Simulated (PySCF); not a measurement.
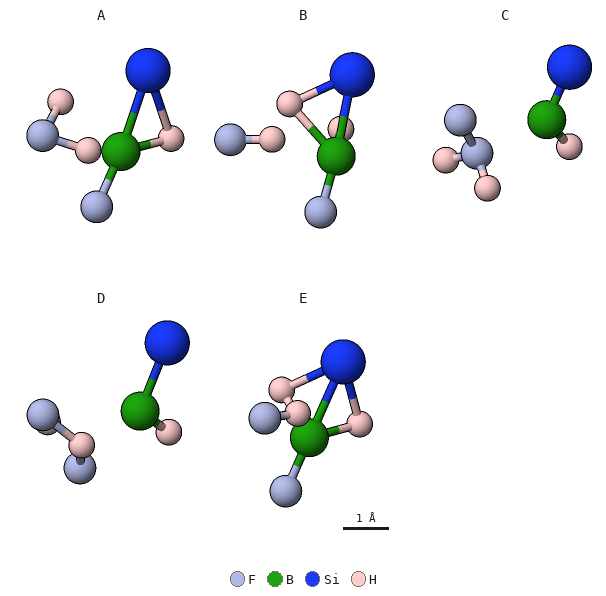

5 geometries from one relaxation of BSiH₃F₂, in shuffled order. Style: ball-and-stick. Shown from a free direction.

Level of theory: PySCF, RKS PBE-D4/def2-SVP, density fitting. 

### Order the frames from highest to lowest energy.

C, D, A, B, E. They are steps 0, 9, 19, 31, 77, at +2881.3 kJ/mol, +549.9 kJ/mol, +319.4 kJ/mol, +39.8 kJ/mol relative to the last. An H atom moves most after the best rigid fit: 1.76 Å. By element the largest moves are H 1.76 Å, F 1.60 Å, B 1.13 Å, Si 0.61 Å. Some distances before and after: F–F 1.200 → 3.160 Å, F–H 0.910 → 2.716 Å, H–Si 3.488 → 1.686 Å, F–H 0.910 → 2.344 Å. New bonds form, among them: B–F (2.03 → 1.32 Å), B–H (2.49 → 1.40 Å), F–H (1.72 → 0.95 Å), H–Si (3.49 → 1.69 Å). Bonds break, among them: F–F (1.20 → 3.16 Å), F–H (0.91 → 2.34 Å), F–H (0.91 → 2.72 Å). Bond angles that change, for instance: Si–B–H 116.7° → 59.9°. After 77 geometry steps the energy has fallen by 2881.3 kJ/mol.

Time and hardware: the PySCF run behind this (7 atoms in its input) took 5.6 min on 2 threads of AMD EPYC 7B13. The host was shared, so the time is rough.
